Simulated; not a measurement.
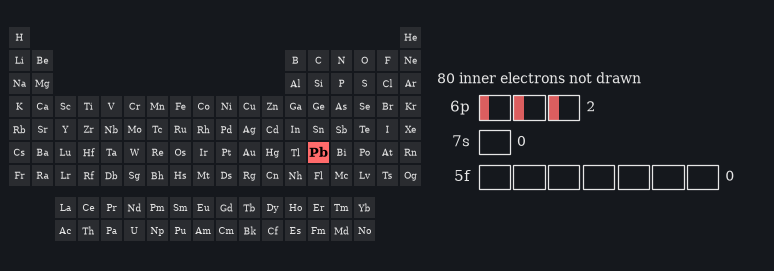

*Left, the place of lead in the periodic table; right, the outer shells as the input fills them: a box for each of the 2l + 1 orbitals, shaded by the share of the shell that is filled, with the electron count at the right.*

**Pb: atomic calculation**

The neutral lead atom in the configuration [Xe] 4f14 5d10 6s2 6p2 (open shells shared over both j by 2j + 1). The speed of light is set to 1370.36 atomic units. Computed at this level: Dirac Kohn-Sham, PBEsol, spin-unpolarised, spherical densities, point nucleus (the in-house radial solver).

The input:
```
Z 82
configuration [Hg] 6p2 7s0 5f0
relativity Dirac
functional pbe_sol,pbe_sol
spin unpolarised
j_filling average
nucleus point
c 1370.35999
```

Energies in input and log are in hartree, lengths in bohr.

Hardware: 1 CPU thread, shared host.

Output:
```
1s1/2   1   2.0000       -2904.85591047
2s1/2   1   2.0000        -489.68195066
2p1/2   1   2.0000        -471.58236180
2p3/2   1   4.0000        -470.95393923
3s1/2   1   2.0000        -116.73114165
3p1/2   1   2.0000        -108.11463590
3p3/2   1   4.0000        -107.97676752
3d3/2   1   4.0000         -91.89629855
3d5/2   1   6.0000         -91.85894556
4s1/2   1   2.0000         -25.82021685
4p1/2   1   2.0000         -22.03968928
4p3/2   1   4.0000         -22.00651634
4d3/2   1   4.0000         -15.03087761
4d5/2   1   6.0000         -15.02292035
4f5/2   1   6.0000          -5.57544951
4f7/2   1   8.0000          -5.57347658
5s1/2   1   2.0000          -4.21211624
5p1/2   1   2.0000          -2.94427089
5p3/2   1   4.0000          -2.93810797
5d3/2   1   4.0000          -0.89768048
5d5/2   1   6.0000          -0.89671117
6s1/2   1   2.0000          -0.35037411
6p1/2   1   0.6667          -0.13637310
6p3/2   1   1.3333          -0.13596364
7s1/2   1   0.0000          -0.01298269
5f5/2   1   0.0000           0.00026626
5f7/2   1   0.0000           0.00026626
Etot -19534.709318455516
Ekin 19552.885342713536
Encl -46513.71802034583
Eh 7784.5472114310505
Exc -358.4238522542755
err 1.0595374520889249e-08
it 15
```

Orbitals:

```csv
orbital,occupation,energy (eV),⟨r⟩ (bohr),outer maximum (bohr)
1s,2,−79045.2,0.01844,0.0122
2s,2,−13324.9,0.07753,0.0664
2p1/2,2,−12832.4,0.06546,0.0515
2p3/2,4,−12815.3,0.06554,0.0515
3s,2,−3176.4,0.1951,0.181
3p1/2,2,−2941.9,0.1856,0.170
3p3/2,4,−2938.2,0.1858,0.170
3d3/2,4,−2500.6,0.1619,0.133
3d5/2,6,−2499.6,0.1619,0.134
4s,2,−702.604,0.4265,0.402
4p1/2,2,−599.730,0.4291,0.400
4p3/2,4,−598.828,0.4295,0.401
4d3/2,4,−409.011,0.4337,0.391
4d5/2,6,−408.794,0.4338,0.392
4f5/2,6,−151.716,0.4442,0.345
4f7/2,8,−151.662,0.4443,0.345
5s,2,−114.618,0.9482,0.874
5p1/2,2,−80.118,1.018,0.919
5p3/2,4,−79.950,1.019,0.920
5d3/2,4,−24.427,1.279,1.06
5d5/2,6,−24.401,1.280,1.06
6s,2,−9.534,2.618,2.22
6p1/2,0.667,−3.711,3.396,2.74
6p3/2,1.333,−3.700,3.400,2.74
```

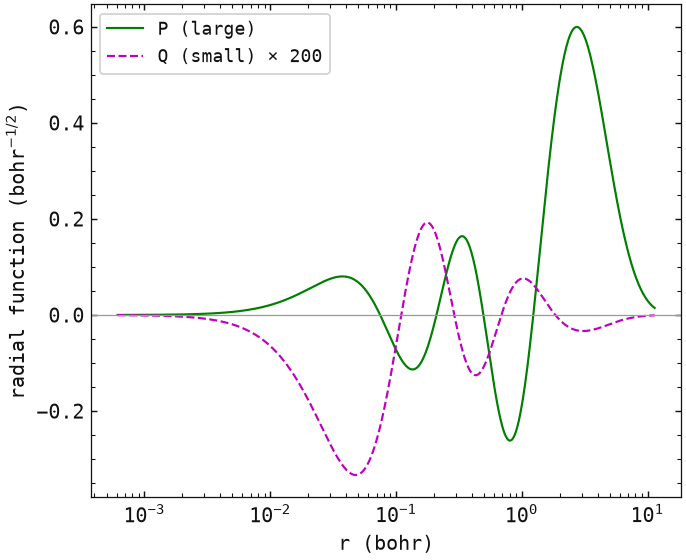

*The large and small radial components of one occupied spinor.*

It is 6p3/2. The spinor has κ = −2: the large component has l = 1 and 4 radial nodes (r = 0.0748, 0.210, 0.495 and 1.23 bohr), the small one has l = 2. The small component carries 4.3×10⁻⁵ % of the norm; ⟨r⟩ = 3.40 bohr and the eigenvalue is −3.70 eV. The nodes of P give n − l − 1 and its extent picks the shell; Q has as many nodes as P for κ < 0 and one more for κ > 0.

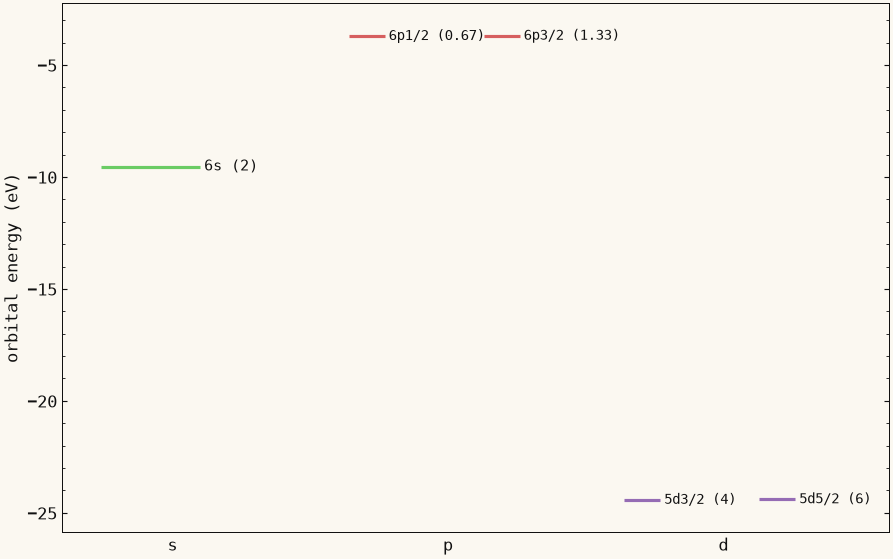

*The outer levels are drawn (occupations in brackets, the lower j at the left of each column).*

The highest occupied level is 6p3/2 at −3.70 eV. From the top down the occupied levels run 6p3/2 (−3.70 eV), 6p1/2 (−3.71 eV), 6s (−9.53 eV), 5d5/2 (−24.4 eV), 5d3/2 (−24.4 eV). Spin-orbit splittings: 6p 0.0111 eV, 5d 0.0264 eV.

Key numbers:

- outcome: converged
- total energy: −19534.7093 hartree
- kinetic energy: 19552.8853 hartree
- electron–nucleus energy: −46513.7180 hartree
- Hartree energy: 7784.5472 hartree
- exchange–correlation energy: −358.423852 hartree
- radius at density 0.001 e/bohr³: 4.88 bohr
- SCF iterations: 15

Notes:

The speed of light is 10 times its true value, so the relativistic shifts and splittings are not those of the real element.

Run time: the run behind this took 0.19 s on one thread (processor not recorded).
